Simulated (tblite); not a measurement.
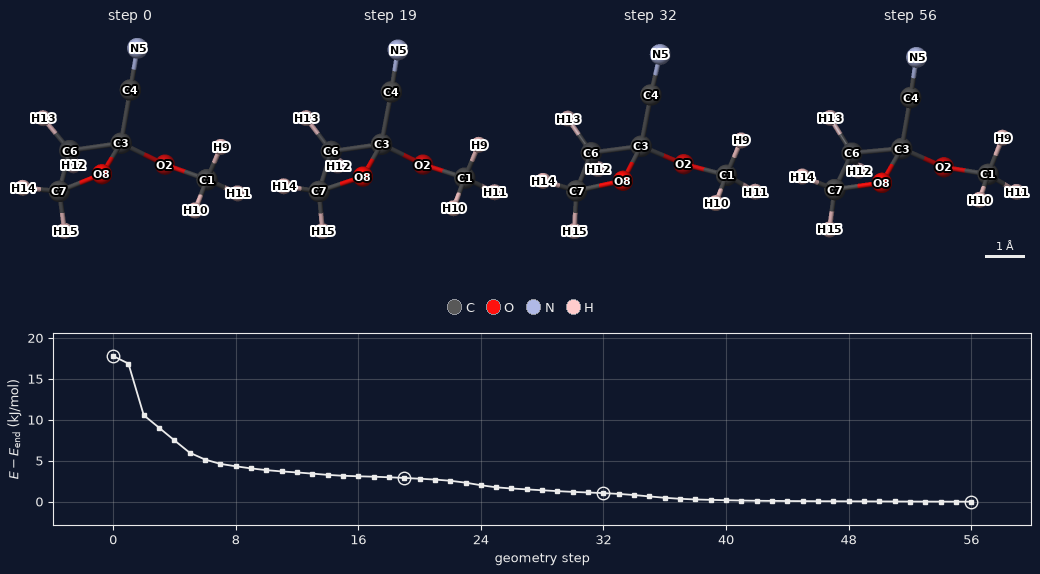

Frames of a relaxation of C₅H₇NO₂, marked on the history of the run. The picture is a ball-and-stick view, seen face on.

Level of theory: GFN2-xTB geometry optimisation, gas phase in tblite. 

**What happens along the run?**

H15 moves most after the best rigid fit: 0.40 Å. By element the largest moves are H 0.40 Å, N 0.34 Å, C 0.25 Å, O 0.25 Å. Some distances before and after: O2–C3 1.442 → 1.387 Å, C7–O8 1.454 → 1.432 Å, C3–O8 1.456 → 1.435 Å, C1–O2 1.437 → 1.419 Å. Bond angles that change, for instance: C3–C6–H12 115.5° → 112.0°, O2–C1–H11 108.0° → 105.7°, C3–O8–C7 90.3° → 92.4°. The energy falls by 17.8 kJ/mol in 56 geometry steps. From step 0 to 19: H12 moves most (0.11 Å), energy −14.9 kJ/mol. From step 19 to 32: H15 moves most (0.22 Å), energy −1.85 kJ/mol. From step 32 to 56: N5 moves most (0.16 Å), energy −1.05 kJ/mol.

Timing: the GFN2-xTB geometry optimisation behind this (15 atoms in its input) needed 0.29 s of wall time on one thread of Intel Xeon Platinum 8375C, with a peak memory of 0.18 GiB. The host was shared with other jobs, which can slow a run.
